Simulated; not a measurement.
```cif
data_structure
_symmetry_space_group_name_H-M 'P 1'
_symmetry_Int_Tables_number 1
_cell_length_a 3.3702
_cell_length_b 5.0072
_cell_length_c 5.6396
_cell_angle_alpha 107.427
_cell_angle_beta 103.158
_cell_angle_gamma 92.891
_cell_volume 87.69
loop_
_atom_site_label
_atom_site_type_symbol
_atom_site_fract_x
_atom_site_fract_y
_atom_site_fract_z
_atom_site_occupancy
Al1 Al 0.00000 0.00000 0.00000 1
Al2 Al 0.64116 0.42925 0.29008 1
Al3 Al 0.35884 0.57075 0.70992 1
Al4 Al 0.50000 0.00000 0.50000 1
H1 H 0.50000 0.50000 0.00000 1
H2 H 0.00000 0.00000 0.50000 1
```

Space group P-1; a structure generated by program, which may or may not match a known phase.

Method: DFT PBE, scalar-relativistic, plane waves, PAW.

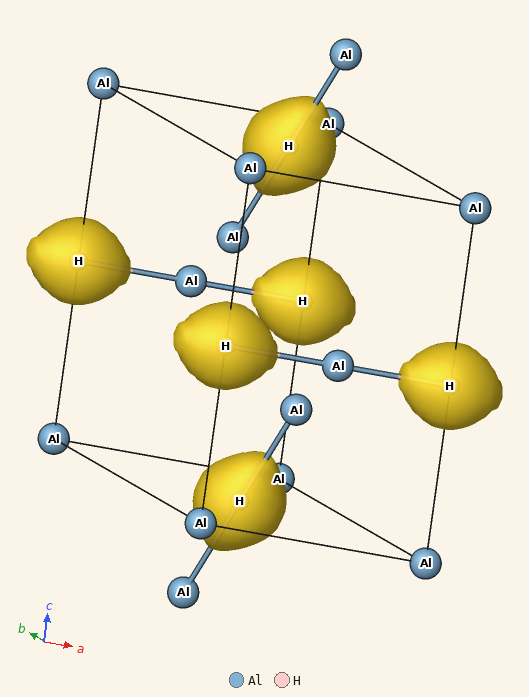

Al2H. Isosurface of the ELF at 0.9 (yellow), seen slightly off an axis. Only the valence region is drawn (cores and ρ < 0.01 e/Å³ removed). Sticks mark near contacts.

Core electrons are frozen (PAW), and the valence fields are smoothed inside the atomic spheres.

**What do the ELF domains correspond to?**

The surface consists of two regions around hydrogen nuclei, counted in one cell of 6 atoms. Regions shared between cells count once.

Values along some short contacts:
Al–H (1.69 Å): the ELF climbs to about 1 towards the hydrogen. Al–H (1.74 Å): the ELF climbs to about 1 towards the hydrogen.

Cost: the PBE cell relaxation behind this (6 atoms in its input) took 2.7 min of wall time on one thread of Arm Neoverse V2, with a peak memory of 0.68 GiB. Launch command: `dft run input.yaml --threads 1 --pin off --max-ram 2560MiB --backend cpu --events-out ev --progress --plain --runs-dir out`. The host was shared, and the program was a development build.
